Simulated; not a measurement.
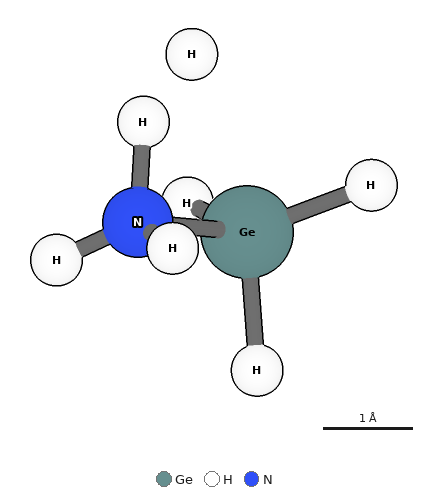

*The starting structure (ball-and-stick view, seen at a tilt). Sticks mark near contacts.*

Bond lengths as drawn: Ge–H 1.53 to 1.57 Å, Ge–N 2.01 Å and H–N 1.02 to 1.16 Å.

## GeNH7: molecular dynamics (part 1 of 3)

- system: GeNH7
- method: RKS B3LYP-D4/def2-mTZVP

It belongs to a series of runs on one base structure; here: dynamics from the highest image of the converged band.

**Output**
```
Engine: dft, aarch64-unknown-linux-gnu
Functional definition: B3LYP
  parameter a0 = 0.2
  parameter ax = 0.72
  parameter ac = 0.81
  exchange = (1 - a0 - ax)*slater_x + ax*b88_x + a0*exact_x
  correlation = (1 - ac)*vwn_rpa_c + ac*lyp_c
783 factors; integrals over basis functions are off by at most 5.1e-4 eV
mean field evaluation 1: about -58115.6797 eV, gradient 5.8e1 eV
mean field evaluation 2: about -58105.7639 eV, gradient 8.6e1 eV
mean field evaluation 4: about -58121.4641 eV, gradient 2.8e0 eV
mean field evaluation 8: about -58121.4893 eV, gradient 2.4e-2 eV
mean field -58121.48929770 eV, -2135.9253355302 hartree, gradient 3.6e-5 eV, S^2 0.000000; 0 other end points of the search recorded, 0 dependent functions left out
the calculation of the forces begins
reference -58121.48953629 eV, -2135.9253442982 hartree; 23, 23 occupied and 53, 53 virtual orbitals, 783 factors
md step     0: t =     0.00 fs  T =   300.0 K  F+E_penalty+E_count = -58121.70654400 eV  E_kin = 0.271446 eV  conserved = -58121.43509800 eV  (23 SCF iters)
these checks for a lower state are left out or cut short: starts, cluster_reference, orbital_swaps, neighbouring_geometries, increment
783 factors; integrals over basis functions are off by at most 5.1e-4 eV
mean field evaluation 16: about -58121.4649 eV, gradient 4.0e-3 eV
mean field -58121.47597803 eV, -2135.9248460412 hartree, gradient 2.6e-5 eV, S^2 0.000000; 0 other end points of the search recorded, 0 dependent functions left out
the calculation of the forces begins
reference -58121.47621673 eV, -2135.9248548134 hartree; 23, 23 occupied and 53, 53 virtual orbitals, 783 factors
md step     1: t =     0.50 fs  T =   285.8 K  F+E_penalty+E_count = -58121.69312441 eV  E_kin = 0.258613 eV  conserved = -58121.43451178 eV  (26 SCF iters, 3 dispersion substeps)
[... from here on the SCF iterations and repeated set-up lines of each step are left out, up to the last step ...]
md step     2: t =     1.00 fs  T =   249.6 K  F+E_penalty+E_count = -58121.65953621 eV  E_kin = 0.225875 eV  conserved = -58121.43366161 eV  (26 SCF iters, 3 dispersion substeps)
md step     3: t =     1.50 fs  T =   205.0 K  F+E_penalty+E_count = -58121.61835028 eV  E_kin = 0.185484 eV  conserved = -58121.43286641 eV  (26 SCF iters, 3 dispersion substeps)
md step     4: t =     2.00 fs  T =   165.2 K  F+E_penalty+E_count = -58121.58179659 eV  E_kin = 0.149493 eV  conserved = -58121.43230391 eV  (26 SCF iters, 3 dispersion substeps)
md step     5: t =     2.50 fs  T =   140.0 K  F+E_penalty+E_count = -58121.55872625 eV  E_kin = 0.126680 eV  conserved = -58121.43204575 eV  (22 SCF iters, 3 dispersion substeps)
md step     6: t =     3.00 fs  T =   133.9 K  F+E_penalty+E_count = -58121.55326678 eV  E_kin = 0.121165 eV  conserved = -58121.43210133 eV  (23 SCF iters, 3 dispersion substeps)
md step     7: t =     3.50 fs  T =   146.0 K  F+E_penalty+E_count = -58121.56455572 eV  E_kin = 0.132108 eV  conserved = -58121.43244807 eV  (23 SCF iters, 3 dispersion substeps)
md step     8: t =     4.00 fs  T =   170.3 K  F+E_penalty+E_count = -58121.58710664 eV  E_kin = 0.154067 eV  conserved = -58121.43303936 eV  (26 SCF iters, 3 dispersion substeps)
md step     9: t =     4.50 fs  T =   196.6 K  F+E_penalty+E_count = -58121.61168667 eV  E_kin = 0.177905 eV  conserved = -58121.43378198 eV  (26 SCF iters, 3 dispersion substeps)
md step    10: t =     5.00 fs  T =   212.8 K  F+E_penalty+E_count = -58121.62703039 eV  E_kin = 0.192546 eV  conserved = -58121.43448468 eV  (26 SCF iters, 3 dispersion substeps)
md step    11: t =     5.50 fs  T =   208.0 K  F+E_penalty+E_count = -58121.62307046 eV  E_kin = 0.188245 eV  conserved = -58121.43482514 eV  (25 SCF iters, 3 dispersion substeps)
md step    12: t =     6.00 fs  T =   178.5 K  F+E_penalty+E_count = -58121.59594362 eV  E_kin = 0.161495 eV  conserved = -58121.43444901 eV  (26 SCF iters, 3 dispersion substeps)
md step    13: t =     6.50 fs  T =   132.3 K  F+E_penalty+E_count = -58121.55297813 eV  E_kin = 0.119684 eV  conserved = -58121.43329420 eV  (26 SCF iters, 3 dispersion substeps)
md step    14: t =     7.00 fs  T =    89.4 K  F+E_penalty+E_count = -58121.51283453 eV  E_kin = 0.080898 eV  conserved = -58121.43193671 eV  (27 SCF iters, 3 dispersion substeps)
md step    15: t =     7.50 fs  T =    71.8 K  F+E_penalty+E_count = -58121.49635679 eV  E_kin = 0.064984 eV  conserved = -58121.43137246 eV  (22 SCF iters, 3 dispersion substeps)
md step    16: t =     8.00 fs  T =    88.3 K  F+E_penalty+E_count = -58121.51199200 eV  E_kin = 0.079894 eV  conserved = -58121.43209756 eV  (27 SCF iters, 3 dispersion substeps)
md step    17: t =     8.50 fs  T =   127.3 K  F+E_penalty+E_count = -58121.54876781 eV  E_kin = 0.115226 eV  conserved = -58121.43354227 eV  (27 SCF iters, 3 dispersion substeps)
md step    18: t =     9.00 fs  T =   165.5 K  F+E_penalty+E_count = -58121.58446722 eV  E_kin = 0.149788 eV  conserved = -58121.43467940 eV  (24 SCF iters, 3 dispersion substeps)
md step    19: t =     9.50 fs  T =   183.2 K  F+E_penalty+E_count = -58121.60072538 eV  E_kin = 0.165781 eV  conserved = -58121.43494487 eV  (26 SCF iters, 3 dispersion substeps)
md step    20: t =    10.00 fs  T =   174.2 K  F+E_penalty+E_count = -58121.59201145 eV  E_kin = 0.157575 eV  conserved = -58121.43443667 eV  (26 SCF iters, 3 dispersion substeps)
md step    21: t =    10.50 fs  T =   145.2 K  F+E_penalty+E_count = -58121.56489883 eV  E_kin = 0.131339 eV  conserved = -58121.43355980 eV  (26 SCF iters, 3 dispersion substeps)
md step    22: t =    11.00 fs  T =   110.0 K  F+E_penalty+E_count = -58121.53224928 eV  E_kin = 0.099558 eV  conserved = -58121.43269119 eV  (26 SCF iters, 3 dispersion substeps)
md step    23: t =    11.50 fs  T =    83.2 K  F+E_penalty+E_count = -58121.50734853 eV  E_kin = 0.075293 eV  conserved = -58121.43205602 eV  (27 SCF iters, 3 dispersion substeps)
md step    24: t =    12.00 fs  T =    75.6 K  F+E_penalty+E_count = -58121.50016170 eV  E_kin = 0.068424 eV  conserved = -58121.43173766 eV  (26 SCF iters, 3 dispersion substeps)
md step    25: t =    12.50 fs  T =    92.9 K  F+E_penalty+E_count = -58121.51578787 eV  E_kin = 0.084059 eV  conserved = -58121.43172917 eV  (27 SCF iters, 3 dispersion substeps)
md step    26: t =    13.00 fs  T =   135.3 K  F+E_penalty+E_count = -58121.55441768 eV  E_kin = 0.122432 eV  conserved = -58121.43198574 eV  (27 SCF iters, 3 dispersion substeps)
md step    27: t =    13.50 fs  T =   198.5 K  F+E_penalty+E_count = -58121.61202785 eV  E_kin = 0.179574 eV  conserved = -58121.43245433 eV  (27 SCF iters, 3 dispersion substeps)
md step    28: t =    14.00 fs  T =   274.4 K  F+E_penalty+E_count = -58121.68136890 eV  E_kin = 0.248305 eV  conserved = -58121.43306361 eV  (27 SCF iters, 3 dispersion substeps)
md step    29: t =    14.50 fs  T =   353.3 K  F+E_penalty+E_count = -58121.75334497 eV  E_kin = 0.319666 eV  conserved = -58121.43367945 eV  (28 SCF iters, 3 dispersion substeps)
md step    30: t =    15.00 fs  T =   425.7 K  F+E_penalty+E_count = -58121.81925972 eV  E_kin = 0.385189 eV  conserved = -58121.43407069 eV  (28 SCF iters, 3 dispersion substeps)
md step    31: t =    15.50 fs  T =   486.5 K  F+E_penalty+E_count = -58121.87419506 eV  E_kin = 0.440221 eV  conserved = -58121.43397388 eV  (28 SCF iters, 3 dispersion substeps)
md step    32: t =    16.00 fs  T =   538.4 K  F+E_penalty+E_count = -58121.92055354 eV  E_kin = 0.487164 eV  conserved = -58121.43338989 eV  (27 SCF iters, 3 dispersion substeps)
md step    33: t =    16.50 fs  T =   588.2 K  F+E_penalty+E_count = -58121.96505857 eV  E_kin = 0.532239 eV  conserved = -58121.43281918 eV  (27 SCF iters, 3 dispersion substeps)
md step    34: t =    17.00 fs  T =   657.3 K  F+E_penalty+E_count = -58122.02817497 eV  E_kin = 0.594714 eV  conserved = -58121.43346065 eV  (27 SCF iters, 3 dispersion substeps)
md step    35: t =    17.50 fs  T =   744.2 K  F+E_penalty+E_count = -58122.10890587 eV  E_kin = 0.673333 eV  conserved = -58121.43557295 eV  (26 SCF iters, 3 dispersion substeps)
md step    36: t =    18.00 fs  T =   818.3 K  F+E_penalty+E_count = -58122.17737675 eV  E_kin = 0.740429 eV  conserved = -58121.43694774 eV  (25 SCF iters, 3 dispersion substeps)
md step    37: t =    18.50 fs  T =   868.5 K  F+E_penalty+E_count = -58122.22099368 eV  E_kin = 0.785818 eV  conserved = -58121.43517536 eV  (26 SCF iters, 3 dispersion substeps)
md step    38: t =    19.00 fs  T =   926.1 K  F+E_penalty+E_count = -58122.26994954 eV  E_kin = 0.837996 eV  conserved = -58121.43195374 eV  (26 SCF iters, 3 dispersion substeps)
md step    39: t =    19.50 fs  T =  1035.3 K  F+E_penalty+E_count = -58122.36906573 eV  E_kin = 0.936755 eV  conserved = -58121.43231056 eV  (26 SCF iters, 3 dispersion substeps)
md step    40: t =    20.00 fs  T =  1188.9 K  F+E_penalty+E_count = -58122.51165852 eV  E_kin = 1.075710 eV  conserved = -58121.43594824 eV  (27 SCF iters, 3 dispersion substeps)
md step    41: t =    20.50 fs  T =  1332.1 K  F+E_penalty+E_count = -58122.64340343 eV  E_kin = 1.205279 eV  conserved = -58121.43812473 eV  (26 SCF iters, 3 dispersion substeps)
md step    42: t =    21.00 fs  T =  1424.8 K  F+E_penalty+E_count = -58122.72663377 eV  E_kin = 1.289187 eV  conserved = -58121.43744720 eV  (26 SCF iters, 3 dispersion substeps)
md step    43: t =    21.50 fs  T =  1470.2 K  F+E_penalty+E_count = -58122.76577804 eV  E_kin = 1.330252 eV  conserved = -58121.43552628 eV  (26 SCF iters, 3 dispersion substeps)
md step    44: t =    22.00 fs  T =  1498.3 K  F+E_penalty+E_count = -58122.78973620 eV  E_kin = 1.355723 eV  conserved = -58121.43401290 eV  (26 SCF iters, 3 dispersion substeps)
md step    45: t =    22.50 fs  T =  1532.8 K  F+E_penalty+E_count = -58122.82033854 eV  E_kin = 1.386926 eV  conserved = -58121.43341218 eV  (26 SCF iters, 3 dispersion substeps)
md step    46: t =    23.00 fs  T =  1576.0 K  F+E_penalty+E_count = -58122.85871941 eV  E_kin = 1.425991 eV  conserved = -58121.43272859 eV  (26 SCF iters, 3 dispersion substeps)
md step    47: t =    23.50 fs  T =  1638.8 K  F+E_penalty+E_count = -58122.91555422 eV  E_kin = 1.482821 eV  conserved = -58121.43273294 eV  (26 SCF iters, 3 dispersion substeps)
md step    48: t =    24.00 fs  T =  1723.7 K  F+E_penalty+E_count = -58122.99303125 eV  E_kin = 1.559618 eV  conserved = -58121.43341299 eV  (25 SCF iters, 3 dispersion substeps)
md step    49: t =    24.50 fs  T =  1817.4 K  F+E_penalty+E_count = -58123.07905574 eV  E_kin = 1.644455 eV  conserved = -58121.43460124 eV  (26 SCF iters, 3 dispersion substeps)
md step    50: t =    25.00 fs  T =  1902.7 K  F+E_penalty+E_count = -58123.15678112 eV  E_kin = 1.721596 eV  conserved = -58121.43518549 eV  (26 SCF iters, 3 dispersion substeps)
md step    51: t =    25.50 fs  T =  1977.8 K  F+E_penalty+E_count = -58123.22605840 eV  E_kin = 1.789580 eV  conserved = -58121.43647797 eV  (26 SCF iters, 3 dispersion substeps)
md step    52: t =    26.00 fs  T =  2023.1 K  F+E_penalty+E_count = -58123.26872756 eV  E_kin = 1.830528 eV  conserved = -58121.43819971 eV  (26 SCF iters, 3 dispersion substeps)
md step    53: t =    26.50 fs  T =  2014.8 K  F+E_penalty+E_count = -58123.26160726 eV  E_kin = 1.823014 eV  conserved = -58121.43859292 eV  (25 SCF iters, 3 dispersion substeps)
md step    54: t =    27.00 fs  T =  1961.6 K  F+E_penalty+E_count = -58123.20981821 eV  E_kin = 1.774905 eV  conserved = -58121.43491347 eV  (25 SCF iters, 3 dispersion substeps)
md step    55: t =    27.50 fs  T =  1931.1 K  F+E_penalty+E_count = -58123.17679887 eV  E_kin = 1.747299 eV  conserved = -58121.42949970 eV  (26 SCF iters, 3 dispersion substeps)
md step    56: t =    28.00 fs  T =  1998.6 K  F+E_penalty+E_count = -58123.23951442 eV  E_kin = 1.808418 eV  conserved = -58121.43109606 eV  (23 SCF iters, 3 dispersion substeps)
md step    57: t =    28.50 fs  T =  2138.8 K  F+E_penalty+E_count = -58123.37349028 eV  E_kin = 1.935230 eV  conserved = -58121.43826007 eV  (26 SCF iters, 3 dispersion substeps)
md step    58: t =    29.00 fs  T =  2244.9 K  F+E_penalty+E_count = -58123.47273258 eV  E_kin = 2.031247 eV  conserved = -58121.44148595 eV  (26 SCF iters, 3 dispersion substeps)
md step    59: t =    29.50 fs  T =  2253.7 K  F+E_penalty+E_count = -58123.47859264 eV  E_kin = 2.039185 eV  conserved = -58121.43940778 eV  (26 SCF iters, 3 dispersion substeps)
md step    60: t =    30.00 fs  T =  2183.9 K  F+E_penalty+E_count = -58123.41173026 eV  E_kin = 1.976011 eV  conserved = -58121.43571886 eV  (26 SCF iters, 3 dispersion substeps)
md step    61: t =    30.50 fs  T =  2091.6 K  F+E_penalty+E_count = -58123.32551572 eV  E_kin = 1.892495 eV  conserved = -58121.43302047 eV  (26 SCF iters, 3 dispersion substeps)
md step    62: t =    31.00 fs  T =  2020.5 K  F+E_penalty+E_count = -58123.26000882 eV  E_kin = 1.828184 eV  conserved = -58121.43182485 eV  (26 SCF iters, 3 dispersion substeps)
md step    63: t =    31.50 fs  T =  1988.1 K  F+E_penalty+E_count = -58123.22996430 eV  E_kin = 1.798838 eV  conserved = -58121.43112655 eV  (27 SCF iters, 3 dispersion substeps)
md step    64: t =    32.00 fs  T =  2005.7 K  F+E_penalty+E_count = -58123.24626459 eV  E_kin = 1.814838 eV  conserved = -58121.43142616 eV  (26 SCF iters, 3 dispersion substeps)
md step    65: t =    32.50 fs  T =  2068.5 K  F+E_penalty+E_count = -58123.30426616 eV  E_kin = 1.871591 eV  conserved = -58121.43267539 eV  (26 SCF iters, 3 dispersion substeps)
md step    66: t =    33.00 fs  T =  2155.9 K  F+E_penalty+E_count = -58123.38515951 eV  E_kin = 1.950671 eV  conserved = -58121.43448875 eV  (29 SCF iters, 3 dispersion substeps)
md step    67: t =    33.50 fs  T =  2241.5 K  F+E_penalty+E_count = -58123.46564687 eV  E_kin = 2.028178 eV  conserved = -58121.43746856 eV  (27 SCF iters, 3 dispersion substeps)
md step    68: t =    34.00 fs  T =  2276.6 K  F+E_penalty+E_count = -58123.50067184 eV  E_kin = 2.059934 eV  conserved = -58121.44073785 eV  (28 SCF iters, 3 dispersion substeps)
md step    69: t =    34.50 fs  T =  2214.6 K  F+E_penalty+E_count = -58123.44519158 eV  E_kin = 2.003813 eV  conserved = -58121.44137812 eV  (28 SCF iters, 3 dispersion substeps)
md step    70: t =    35.00 fs  T =  2062.7 K  F+E_penalty+E_count = -58123.30232752 eV  E_kin = 1.866360 eV  conserved = -58121.43596731 eV  (28 SCF iters, 3 dispersion substeps)
md step    71: t =    35.50 fs  T =  1918.1 K  F+E_penalty+E_count = -58123.16327797 eV  E_kin = 1.735569 eV  conserved = -58121.42770929 eV  (28 SCF iters, 3 dispersion substeps)
md step    72: t =    36.00 fs  T =  1901.0 K  F+E_penalty+E_count = -58123.14782380 eV  E_kin = 1.720021 eV  conserved = -58121.42780245 eV  (23 SCF iters, 3 dispersion substeps)
md step    73: t =    36.50 fs  T =  2010.5 K  F+E_penalty+E_count = -58123.25504537 eV  E_kin = 1.819149 eV  conserved = -58121.43589666 eV  (28 SCF iters, 3 dispersion substeps)
md step    74: t =    37.00 fs  T =  2128.7 K  F+E_penalty+E_count = -58123.36725113 eV  E_kin = 1.926130 eV  conserved = -58121.44112070 eV  (25 SCF iters, 3 dispersion substeps)
md step    75: t =    37.50 fs  T =  2161.0 K  F+E_penalty+E_count = -58123.39598594 eV  E_kin = 1.955311 eV  conserved = -58121.44067483 eV  (28 SCF iters, 3 dispersion substeps)
md step    76: t =    38.00 fs  T =  2098.1 K  F+E_penalty+E_count = -58123.33601041 eV  E_kin = 1.898407 eV  conserved = -58121.43760386 eV  (28 SCF iters, 3 dispersion substeps)
md step    77: t =    38.50 fs  T =  1983.3 K  F+E_penalty+E_count = -58123.22905688 eV  E_kin = 1.794558 eV  conserved = -58121.43449917 eV  (28 SCF iters, 3 dispersion substeps)
md step    78: t =    39.00 fs  T =  1866.1 K  F+E_penalty+E_count = -58123.12081471 eV  E_kin = 1.688513 eV  conserved = -58121.43230202 eV  (25 SCF iters, 3 dispersion substeps)
md step    79: t =    39.50 fs  T =  1780.7 K  F+E_penalty+E_count = -58123.04215551 eV  E_kin = 1.611173 eV  conserved = -58121.43098211 eV  (26 SCF iters, 3 dispersion substeps)
md step    80: t =    40.00 fs  T =  1749.3 K  F+E_penalty+E_count = -58123.01367860 eV  E_kin = 1.582829 eV  conserved = -58121.43084932 eV  (27 SCF iters, 3 dispersion substeps)
md step    81: t =    40.50 fs  T =  1774.7 K  F+E_penalty+E_count = -58123.03754654 eV  E_kin = 1.605753 eV  conserved = -58121.43179403 eV  (27 SCF iters, 3 dispersion substeps)
md step    82: t =    41.00 fs  T =  1841.9 K  F+E_penalty+E_count = -58123.10027891 eV  E_kin = 1.666604 eV  conserved = -58121.43367447 eV  (27 SCF iters, 3 dispersion substeps)
md step    83: t =    41.50 fs  T =  1920.2 K  F+E_penalty+E_count = -58123.17426754 eV  E_kin = 1.737460 eV  conserved = -58121.43680752 eV  (27 SCF iters, 3 dispersion substeps)
md step    84: t =    42.00 fs  T =  1958.6 K  F+E_penalty+E_count = -58123.21219265 eV  E_kin = 1.772205 eV  conserved = -58121.43998788 eV  (25 SCF iters, 3 dispersion substeps)
md step    85: t =    42.50 fs  T =  1914.6 K  F+E_penalty+E_count = -58123.17245888 eV  E_kin = 1.732374 eV  conserved = -58121.44008477 eV  (24 SCF iters, 3 dispersion substeps)
md step    86: t =    43.00 fs  T =  1803.4 K  F+E_penalty+E_count = -58123.06610318 eV  E_kin = 1.631770 eV  conserved = -58121.43433350 eV  (25 SCF iters, 3 dispersion substeps)
md step    87: t =    43.50 fs  T =  1720.0 K  F+E_penalty+E_count = -58122.98471982 eV  E_kin = 1.556262 eV  conserved = -58121.42845818 eV  (26 SCF iters, 3 dispersion substeps)
md step    88: t =    44.00 fs  T =  1746.8 K  F+E_penalty+E_count = -58123.01213911 eV  E_kin = 1.580565 eV  conserved = -58121.43157407 eV  (26 SCF iters, 3 dispersion substeps)
md step    89: t =    44.50 fs  T =  1843.7 K  F+E_penalty+E_count = -58123.10643155 eV  E_kin = 1.668219 eV  conserved = -58121.43821215 eV  (27 SCF iters, 3 dispersion substeps)
md step    90: t =    45.00 fs  T =  1911.5 K  F+E_penalty+E_count = -58123.16917764 eV  E_kin = 1.729592 eV  conserved = -58121.43958605 eV  (26 SCF iters, 3 dispersion substeps)
md step    91: t =    45.50 fs  T =  1913.0 K  F+E_penalty+E_count = -58123.16794035 eV  E_kin = 1.730894 eV  conserved = -58121.43704684 eV  (27 SCF iters, 3 dispersion substeps)
md step    92: t =    46.00 fs  T =  1875.2 K  F+E_penalty+E_count = -58123.13123108 eV  E_kin = 1.696675 eV  conserved = -58121.43455573 eV  (27 SCF iters, 3 dispersion substeps)
md step    93: t =    46.50 fs  T =  1835.5 K  F+E_penalty+E_count = -58123.09431856 eV  E_kin = 1.660825 eV  conserved = -58121.43349347 eV  (23 SCF iters, 3 dispersion substeps)
```

The B3LYP-D4/def2-mTZVP dynamics run behind this (9 atoms in its input) needed 9 min of wall time on one thread of Arm Neoverse V1, with a peak memory of 0.16 GiB. The command was `dft run input.yaml --threads 1 --pin off --max-ram 2048MiB --backend cpu --events-out ev --progress --plain --runs-dir out`. The host was shared with other jobs. The program was a development build.
